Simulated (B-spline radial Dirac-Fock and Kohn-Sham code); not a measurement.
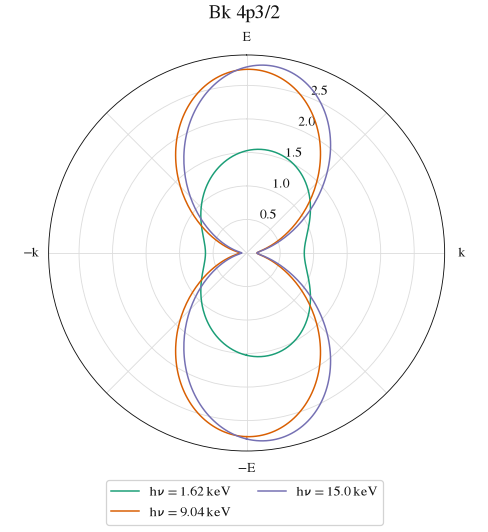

Angular distribution of photoelectrons from N3 (4p3/2) in the plane of the polarisation E (up) and the photon direction k (right), relative to an isotropic one. The figure is for the berkelium atom. Level of theory: a Dirac–Hartree–Slater potential; 1 + βP₂(cos θ) + (δ + γ cos²θ) sin θ cos φ with E1 and E1–E2 terms; calculated with a B-spline radial code. Open shells are averaged over j.

### What are β, γ and δ at 15.0 keV?

β = 1.775, γ = 0.635, δ = 0.042.

### Is the pattern at 15.0 keV symmetric between forward and backward?

No: 45° forward of E it is 1.4 times the value 45° backward, from the non-dipole terms.
